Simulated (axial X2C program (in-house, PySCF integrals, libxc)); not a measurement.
**PtP: relativistic diatomic calculation**

- system: PtP, single determinant with Ω = 3/2 (not the lowest found).
- method: PBE0, two-component X2C with atomic mean-field Coulomb and Gaunt terms, Pt dyall-cv3z, P dyall-v3z (cores contracted) (axial X2C program (in-house, PySCF integrals, libxc))

### Outcome

```
   quantity                                                                 value
    outcome                           not converged in a step after the SCF shown
   hardware  1 thread of Arm Neoverse V1, 24 GiB of memory available, shared host
  wall time                                                                  20 s
peak memory                                                                 1 GiB
```

### Diagnosis

The SCF whose log is shown converged, but a later step did not. The run therefore gave no full result.

### Input file
```
{"zs": [78, 15], "q": 0, "bas": ["dyall-cv3z", "dyall-v3z"], "levels": ["PBE0", "HF", "B97-3"], "cc": true, "r0": 2.14, "thr": -2.0, "nmax": 90, "npts": 10, "nst": 2, "ntry": 6}
```

The line is the task of a batch: nuclear charges, charge, bases, the levels to run, a first guess of the distance and further settings. This report covers PBE0 with spin-orbit coupling. The log is that of the reference distance 2.042 Å, started from orbitals converged before.

Launched within a batch (the task file carries these settings):
```bash
python <driver script> task.json out
```

### Output
```
two-component X2C + atomic mean field  PBE0
basis functions 224  fitting functions 1151  grid points 5079
iter        total energy     max residual
   1     -18759.376597783     3.83e-05
   2     -18759.376597784     1.14e-05
converged
one-electron -26310.11727019  Coulomb 7648.80444071  exact exchange -94.55459150  xc functional -289.77206413  nuclear repulsion 303.20143819  atomic mean-field constant -16.93855086
```

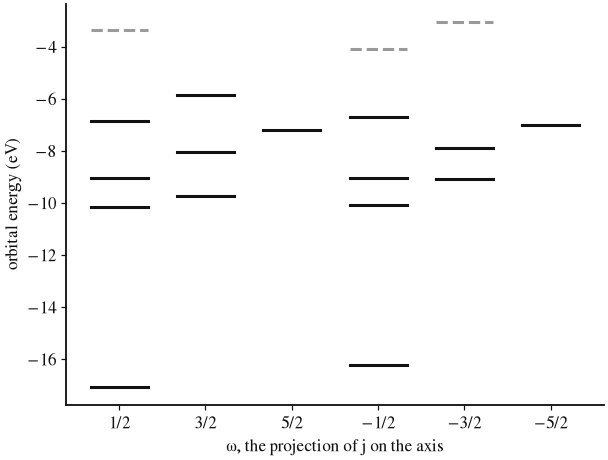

Fig. 1: Orbital energies near the frontier at 2.04 Å, filled (solid) and empty (dashed). The highest filled spinor (3/2; 51 % P p, 31 % Pt d) lies at −5.85 eV, the lowest empty one (−1/2; 47 % P p, 28 % Pt d) at −4.10 eV.
